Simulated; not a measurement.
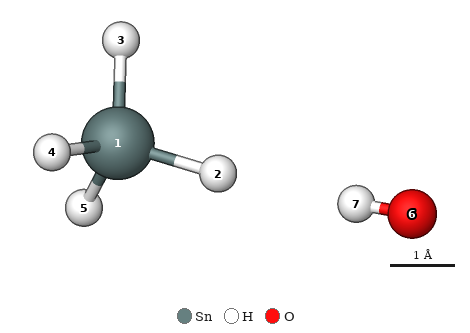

*The structure as given in the input (ball-and-stick view, seen at a tilt; atoms are numbered from 1 in the order of the input). Sticks mark near contacts.*

## Run report: SnH5O, nudged elastic band

The run: nudged elastic band of SnH5O, multiplicity 2. Method and program: UHF/def2-mTZVP.

It belongs to a series of runs on one base structure; here: band between the two ends. Figures and captions count atoms from 1; the log counts them from 0 in places.

Input file:
```yaml
crystal:
  periodic: [false, false, false]
  atoms:
    - { symbol: Sn, position_ang: [-0.024839, -0.038771, -0.27803] }
    - { symbol: H, position_ang: [-0.150977, -0.231338, 1.419785] }
    - { symbol: H, position_ang: [1.625754, 0.015936, -0.704433] }
    - { symbol: H, position_ang: [-0.795482, 1.415591, -0.72549] }
    - { symbol: H, position_ang: [-0.78397, -1.363465, -1.038453] }
    - { symbol: O, position_ang: [-0.18769, -0.298711, 4.736044] }
    - { symbol: H, position_ang: [-0.195396, -0.300342, 3.779478] }
magnetization:
  spin_polarized: true
  initial_magnetization: 1
basis:
  gaussian: { orbitals: def2-mTZVP }
hamiltonian:
  xc: hf
neb:
  order_check: false
  images: 5
  f_tol: 0.03
  max_iterations: 60
  final_atoms:
    - { symbol: Sn, position_ang: [0.03158528, 0.04904486, -0.78800502] }
    - { symbol: H, position_ang: [-0.07394543, -0.11131776, 3.27428584] }
    - { symbol: H, position_ang: [1.65738451, 0.05514591, -1.32485075] }
    - { symbol: H, position_ang: [-0.77299748, 1.45918617, -1.33189978] }
    - { symbol: H, position_ang: [-0.77248184, -1.34545445, -1.37512532] }
    - { symbol: O, position_ang: [-0.04888544, -0.07564427, 4.21920799] }
    - { symbol: H, position_ang: [-0.53325959, -0.83206047, 4.51528804] }
  initial_path:
    images:
      - { positions_ang: [[-0.024839, -0.038771, -0.27803], [-0.150977, -0.231338, 1.419785], [1.625754, 0.015936, -0.704433], [-0.795482, 1.415591, -0.72549], [-0.78397, -1.363465, -1.038453], [-0.18769, -0.298711, 4.736044], [-0.195396, -0.300342, 3.779478]] }
      - { positions_ang: [[-0.01652232, -0.02591197, -0.18535784], [-0.10066854, -0.15417593, 1.60985215], [1.63082212, 0.01039666, -0.66271511], [-0.80332312, 1.41696083, -0.67690153], [-0.79587259, -1.38227647, -0.88538083], [-0.12517957, -0.19901619, 4.25735814], [-0.30185598, -0.46707693, 3.73204602]] }
      - { positions_ang: [[-0.00820564, -0.01305293, -0.09268568], [-0.05036008, -0.07701386, 1.79991929], [1.63589024, 0.00485732, -0.62099722], [-0.81116424, 1.41833065, -0.62831306], [-0.80777519, -1.40108793, -0.73230865], [-0.06266913, -0.09932139, 3.77867228], [-0.40831596, -0.63381186, 3.68461403]] }
      - { positions_ang: [[0.00011105, -0.0001939, -1.352e-05], [-5.162e-05, 0.00014821, 1.98998644], [1.64095835, -0.00068203, -0.57927932], [-0.81900536, 1.41970048, -0.57972459], [-0.81967778, -1.4198994, -0.57923648], [-0.0001587, 0.00037342, 3.29998642], [-0.51477594, -0.80054679, 3.63718205]] }
      - { positions_ang: [[0.01060246, 0.01621902, -0.26267735], [-0.02468289, -0.03700711, 2.41808624], [1.64643374, 0.01792728, -0.82780313], [-0.8036694, 1.43286238, -0.83044965], [-0.8039458, -1.39508441, -0.84453276], [-0.01640095, -0.02496581, 3.60639361], [-0.52093716, -0.81105135, 3.92988405]] }
      - { positions_ang: [[0.02109387, 0.03263194, -0.52534119], [-0.04931416, -0.07416243, 2.84618604], [1.65190912, 0.03653659, -1.07632694], [-0.78833344, 1.44602427, -1.08117472], [-0.78821382, -1.37026943, -1.10982904], [-0.0326432, -0.05030504, 3.9128008], [-0.52709838, -0.82155591, 4.22258604]] }
      - { positions_ang: [[0.03158528, 0.04904486, -0.78800502], [-0.07394543, -0.11131776, 3.27428584], [1.65738451, 0.05514591, -1.32485075], [-0.77299748, 1.45918617, -1.33189978], [-0.77248184, -1.34545445, -1.37512532], [-0.04888544, -0.07564427, 4.21920799], [-0.53325959, -0.83206047, 4.51528804]] }
```

Hardware: 1 thread of Arm Neoverse V2, 24 GiB of memory available, shared host.

Launched with:
```bash
dft run input.yaml --threads 1 --pin off --max-ram 2048MiB --backend cpu --events-out ev --progress --plain --runs-dir out
```

Output:
```
Engine: dft, aarch64-unknown-linux-gnu
Functional definition: HF
  exchange = exact_x
  correlation = 0
900 factors; integrals over basis functions are off by at most 6.6e-4 eV
mean field evaluation 1: about -7904.7567 eV, gradient 3.8e1 eV
mean field evaluation 2: about -7904.7574 eV, gradient 3.8e1 eV
mean field evaluation 4: about -7909.0365 eV, gradient 2.2e1 eV
mean field evaluation 8: about -7918.0890 eV, gradient 1.8e1 eV
mean field evaluation 16: about -7919.8511 eV, gradient 2.8e-3 eV
mean field evaluation 32: about -7919.8512 eV, gradient 6.3e-5 eV
mean field evaluation 64: about -7919.8511 eV, gradient 2.9e-4 eV
mean field evaluation 96: about -7919.8511 eV, gradient 1.3e-4 eV
mean field evaluation 128: about -7919.8353 eV, gradient 2.0e0 eV
mean field evaluation 160: about -7919.8503 eV, gradient 2.7e-1 eV
mean field evaluation 192: about -7911.6842 eV, gradient 2.8e0 eV
mean field evaluation 224: about -7911.4464 eV, gradient 6.0e0 eV
mean field -7919.85119763 eV, -291.0491632449 hartree, gradient 1.1e-10 eV, S^2 0.756261; 3 other end points of the search recorded, 0 dependent functions left out
the calculation of the forces begins
reference -7919.85119763 eV, -291.0491632449 hartree; 18, 17 occupied and 57, 58 virtual orbitals, 900 factors
900 factors; integrals over basis functions are off by at most 1.0e-3 eV
mean field evaluation 256: about -7920.9096 eV, gradient 1.7e0 eV
mean field -7920.95247637 eV, -291.0896344920 hartree, gradient 2.1e-5 eV, S^2 0.753025; 0 other end points of the search recorded, 0 dependent functions left out
[... from here on the field's lines of each further geometry are left out, up to the last ...]
NEB iter   1: max|band force component| = 6.358e1 eV/Å  barrier→ = 8.1296 eV  barrier← = 9.2309 eV  Δτ_max = 0.2000 Å  (1323 SCF iters)
NEB iter   2: max|band force component| = 1.910e1 eV/Å  barrier→ = 1.8408 eV  barrier← = 2.9421 eV  Δτ_max = 0.1951 Å  (243 SCF iters)
NEB iter   3: max|band force component| = 9.320e0 eV/Å  barrier→ = 0.7007 eV  barrier← = 1.8020 eV  Δτ_max = 0.1969 Å  (254 SCF iters)
NEB iter   4: max|band force component| = 2.695e0 eV/Å  barrier→ = 0.2524 eV  barrier← = 1.3536 eV  Δτ_max = 0.2000 Å  (215 SCF iters)
NEB iter   5: max|band force component| = 7.552e-1 eV/Å  barrier→ = 0.2186 eV  barrier← = 1.3199 eV  Δτ_max = 0.0957 Å  (236 SCF iters)
NEB iter   6: max|band force component| = 4.939e0 eV/Å  barrier→ = 0.3306 eV  barrier← = 1.4319 eV  CI = image 3  Δτ_max = 0.1999 Å  (239 SCF iters)
NEB iter   7: max|band force component| = 1.638e0 eV/Å  barrier→ = 0.6709 eV  barrier← = 1.7722 eV  CI = image 3  Δτ_max = 0.1311 Å  (233 SCF iters)
NEB iter   8: max|band force component| = 2.908e-1 eV/Å  barrier→ = 0.6788 eV  barrier← = 1.7801 eV  CI = image 3  Δτ_max = 0.1231 Å  (236 SCF iters)
NEB iter   9: max|band force component| = 3.728e-1 eV/Å  barrier→ = 0.6659 eV  barrier← = 1.7672 eV  CI = image 3  Δτ_max = 0.0623 Å  (247 SCF iters)
NEB iter  10: max|band force component| = 2.453e-1 eV/Å  barrier→ = 0.6621 eV  barrier← = 1.7634 eV  CI = image 3  Δτ_max = 0.0622 Å  (224 SCF iters)
NEB iter  11: max|band force component| = 1.061e-1 eV/Å  barrier→ = 0.6612 eV  barrier← = 1.7624 eV  CI = image 3  Δτ_max = 0.0840 Å  (223 SCF iters)
NEB iter  12: max|band force component| = 6.185e-2 eV/Å  barrier→ = 0.6602 eV  barrier← = 1.7615 eV  CI = image 3  Δτ_max = 0.0258 Å  (184 SCF iters)
NEB iter  13: max|band force component| = 5.121e-2 eV/Å  barrier→ = 0.6601 eV  barrier← = 1.7614 eV  CI = image 3  Δτ_max = 0.0224 Å  (207 SCF iters)
NEB iter  14: max|band force component| = 5.491e-2 eV/Å  barrier→ = 0.6601 eV  barrier← = 1.7613 eV  CI = image 3  Δτ_max = 0.0112 Å  (211 SCF iters)
NEB iter  15: max|band force component| = 3.805e-2 eV/Å  barrier→ = 0.6600 eV  barrier← = 1.7613 eV  CI = image 3  Δτ_max = 0.0112 Å  (188 SCF iters)
the calculation of the forces begins
reference -7920.94272103 eV, -291.0892759901 hartree; 18, 17 occupied and 57, 58 virtual orbitals, 900 factors
900 factors; integrals over basis functions are off by at most 8.3e-4 eV
mean field evaluation 1504: about -7918.0570 eV, gradient 3.7e-1 eV
mean field evaluation 1536: about -7917.9994 eV, gradient 1.6e0 eV
mean field -7919.19115616 eV, -291.0249071684 hartree, gradient 2.4e-5 eV, S^2 0.805520; 2 other end points of the search recorded, 0 dependent functions left out
the calculation of the forces begins
reference -7919.19115616 eV, -291.0249071684 hartree; 18, 17 occupied and 57, 58 virtual orbitals, 900 factors
NEB iter  16: max|band force component| = 1.072e-2 eV/Å  barrier→ = 0.6600 eV  barrier← = 1.7613 eV  CI = image 3  Δτ_max = 0.0000 Å  (809 SCF iters)
```

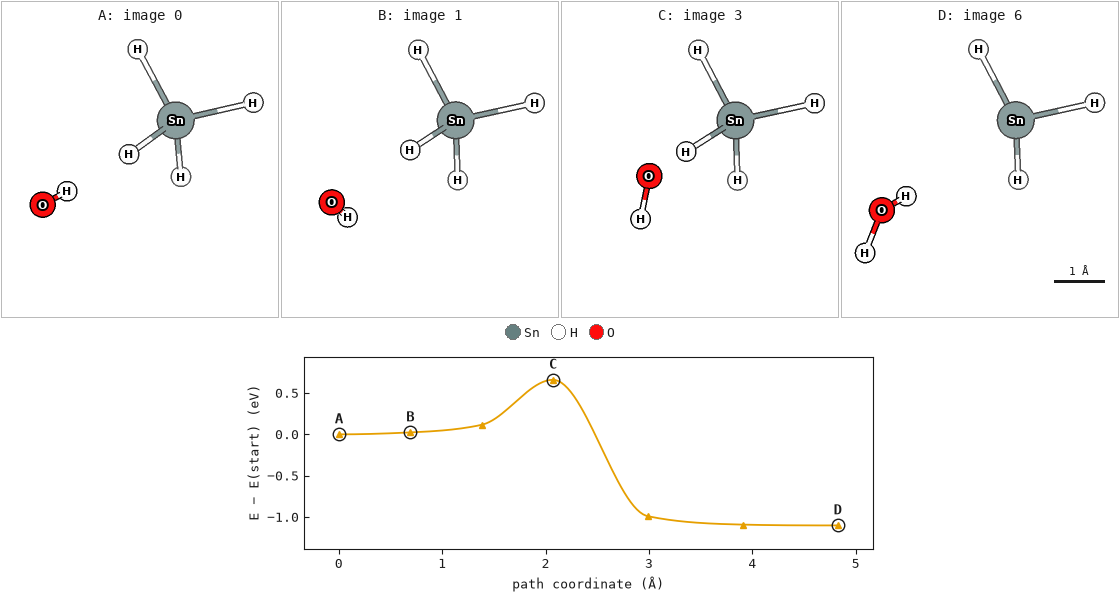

*Images of the last band (counted from 0; ball-and-stick, seen at a tilt) above the energy along the path; the line is a cubic interpolation that uses the forces.*

The highest image is number 3, 0.660 eV above the start and 1.761 eV above the end (the climbing image); the end lies 1.101 eV below the start. The path is 4.82 Å long. The band converged in 16 iterations.

```
Total energy: -7919.19115616 eV, -291.0249071684 hartree
Atom 0 at    -0.003728    -0.002447     0.063330 Å, force    -0.000203    -0.000771    -0.000475 eV/Å
Atom 1 at    -0.003588     0.028588     1.912363 Å, force    -0.000379    -0.000362    -0.000082 eV/Å
Atom 2 at     1.611405    -0.023136    -0.490751 Å, force    -0.000180     0.000269     0.000121 eV/Å
Atom 3 at    -0.809842     1.388301    -0.512605 Å, force     0.000172     0.000031     0.000149 eV/Å
Atom 4 at    -0.818011    -1.408359    -0.472653 Å, force     0.000273     0.000397     0.000024 eV/Å
Atom 5 at    -0.021046     0.025412     3.286661 Å, force     0.001881     0.002866     0.000149 eV/Å
Atom 6 at    -0.467789    -0.809459     3.402555 Å, force    -0.001564    -0.002429     0.000114 eV/Å
Dipole moment:    -0.138394    -0.262273    -0.131340 e Å
this run last wrote the band of iteration 16 to [file]
```

The last band as extended XYZ (Å, eV, eV/Å):
```
7
Properties=species:S:1:pos:R:3:forces:R:3 image=0 energy=-7919.85120
Sn   -0.0248   -0.0388   -0.2780   -0.0007  -0.0013  -0.0014
H    -0.1510   -0.2313    1.4198    0.0003   0.0007   0.0028
H     1.6258    0.0159   -0.7044   -0.0001   0.0002  -0.0002
H    -0.7955    1.4156   -0.7255    0.0002   0.0000  -0.0002
H    -0.7840   -1.3635   -1.0385    0.0002   0.0005  -0.0005
O    -0.1877   -0.2987    4.7360   -0.0004  -0.0003   0.0003
H    -0.1954   -0.3003    3.7795    0.0004   0.0002  -0.0008
7
Properties=species:S:1:pos:R:3:forces:R:3 image=1 energy=-7919.82776
Sn    0.0002    0.0021   -0.1914    0.0006   0.0007  -0.0177
H    -0.0235   -0.0312    1.5172   -0.0032  -0.0067  -0.0081
H     1.6207    0.0006   -0.7225   -0.0019   0.0009  -0.0097
H    -0.7984    1.4096   -0.7293    0.0018  -0.0012  -0.0090
H    -0.8067   -1.3864   -0.7706    0.0008   0.0013  -0.0172
O    -0.1140   -0.1254    4.4101   -0.0049  -0.0075   0.0580
H    -0.3909   -0.6704    3.6754    0.0067   0.0124   0.0037
7
Properties=species:S:1:pos:R:3:forces:R:3 image=2 energy=-7919.73591
Sn    0.0044    0.0113   -0.0588    0.0039   0.0057  -0.0512
H     0.0125    0.0468    1.6403    0.0061   0.0076  -0.1128
H     1.6160   -0.0179   -0.6146    0.0023   0.0030  -0.0509
H    -0.8059    1.3970   -0.6331    0.0017   0.0034  -0.0506
H    -0.8152   -1.3992   -0.5680    0.0023   0.0036  -0.0401
O    -0.0483   -0.0147    3.8479   -0.0109  -0.0146   0.2346
H    -0.4761   -0.8243    3.5752   -0.0055  -0.0087   0.0710
7
Properties=species:S:1:pos:R:3:forces:R:3 image=3 energy=-7919.19116
Sn   -0.0037   -0.0024    0.0633   -0.0002  -0.0008  -0.0005
H    -0.0036    0.0286    1.9124   -0.0004  -0.0004  -0.0001
H     1.6114   -0.0231   -0.4908   -0.0002   0.0003   0.0001
H    -0.8098    1.3883   -0.5126    0.0002   0.0000   0.0001
H    -0.8180   -1.4084   -0.4727    0.0003   0.0004   0.0000
O    -0.0210    0.0254    3.2867    0.0019   0.0029   0.0001
H    -0.4678   -0.8095    3.4026   -0.0016  -0.0024   0.0001
7
Properties=species:S:1:pos:R:3:forces:R:3 image=4 energy=-7920.84101
Sn    0.0101    0.0188   -0.2450    0.0032   0.0040  -0.0903
H     0.0238    0.0894    2.5739    0.0089   0.0196   0.1911
H     1.6350   -0.0113   -0.7672    0.0060   0.0020  -0.0827
H    -0.8084    1.4151   -0.7874   -0.0004   0.0056  -0.0827
H    -0.8178   -1.4062   -0.7000    0.0001  -0.0007  -0.0656
O    -0.0559   -0.0388    3.5090   -0.0101  -0.0177   0.0692
H    -0.4994   -0.8682    3.6057   -0.0076  -0.0128   0.0610
7
Properties=species:S:1:pos:R:3:forces:R:3 image=5 energy=-7920.94272
Sn    0.0210    0.0341   -0.5145    0.0007   0.0016  -0.0150
H     0.0202    0.0843    2.9883    0.0022   0.0038   0.0043
H     1.6392    0.0106   -1.0702    0.0000   0.0010  -0.0101
H    -0.7877    1.4301   -1.0845    0.0011   0.0001  -0.0100
H    -0.8018   -1.3781   -1.0259    0.0006   0.0010  -0.0061
O    -0.0785   -0.0757    3.9150   -0.0036  -0.0061   0.0221
H    -0.5249   -0.9066    3.9808   -0.0010  -0.0014   0.0148
7
Properties=species:S:1:pos:R:3:forces:R:3 image=6 energy=-7920.95248
Sn    0.0316    0.0490   -0.7880   -0.0001  -0.0002  -0.0012
H    -0.0739   -0.1113    3.2743   -0.0010  -0.0016   0.0171
H     1.6574    0.0551   -1.3249    0.0012   0.0002   0.0009
H    -0.7730    1.4592   -1.3319   -0.0004   0.0011   0.0008
H    -0.7725   -1.3455   -1.3751   -0.0007  -0.0013  -0.0006
O    -0.0489   -0.0756    4.2192   -0.0055  -0.0086  -0.0114
H    -0.5333   -0.8321    4.5153    0.0067   0.0104  -0.0056
```

Results in brief:

```tsv
quantity	value
outcome	converged
highest image above the start	0.660 eV
highest image above the end	1.761 eV
wall time	2.8 min
peak memory	0.2 GiB
```

Notes:

Whether the highest image is a saddle point, and of what order, was not checked.
